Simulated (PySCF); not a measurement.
Input file:

```
{"job": {"kind": "nmr", "xc": "PBE0", "basis": "pcSseg-1"}, "charge": 0, "multiplicity": 1}
P      1.855087     0.832489    -1.946271
Si     2.300492    -0.020353     0.085099
C      1.051137     0.660018     1.372946
Si     0.093775    -1.000953     1.347066
O     -1.243003    -1.030565     0.432065
C     -2.225048    -0.076729     0.237264
C     -1.963577     1.053567    -0.709420
C     -2.911265    -0.048233    -1.090540
C      1.504051    -1.751003     0.300940
H      3.061968     0.448273    -2.502794
H      2.338218     2.094225    -1.637231
H      3.715100     0.073331     0.485814
H      0.485001     1.536627     1.068209
H      1.507789     0.891526     2.329809
H     -0.193896    -1.565794     2.665211
H     -2.804919     0.123358     1.133046
H     -2.363818     2.027938    -0.474845
H     -1.000932     1.069851    -1.199705
H     -2.575259    -0.758576    -1.828715
H     -3.970004     0.157326    -1.120043
H      1.201228    -2.256654    -0.610819
H      2.127464    -2.440282     0.860495
```

Launched as:

```sh
OMP_NUM_THREADS=1 python probes_run.py task.json out
```

Geometry: GFN2-xTB.

Level of theory: PySCF, PBE0/pcSseg-1, SCF density, gas phase, non-relativistic.

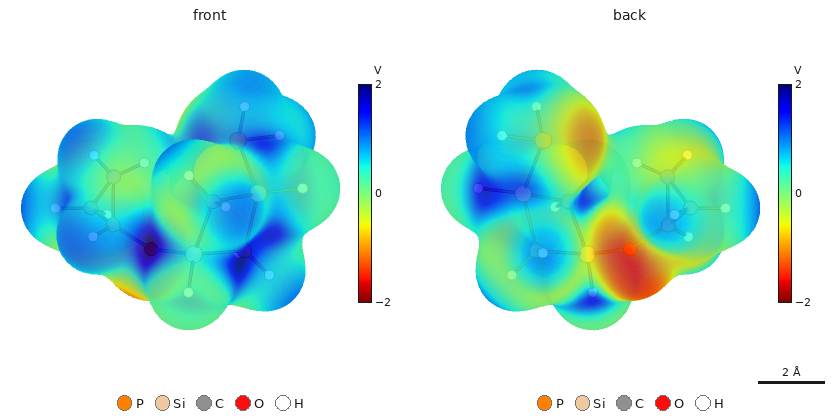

C5H13OPSi2. The electrostatic potential painted on the density surface at 0.004 e/bohr³, seen from the front and from behind; red is negative and blue positive.

> Describe the electrostatic potential map.

The most negative region (about −1.5 V) lies over O5, the most positive (about +1.8 V) over Si4. O5 is a likely acceptor of a hydrogen bond.

> How polar is the molecule by this calculation?

Its dipole moment is 1.25 D.

The PBE0/pcSseg-1 NMR shielding run behind this (22 atoms in its input) took 3.4 min of wall time on one thread of Intel Xeon at 2.5 GHz, with a peak memory of 1.1 GiB. The host was shared with other jobs, which can slow a run.
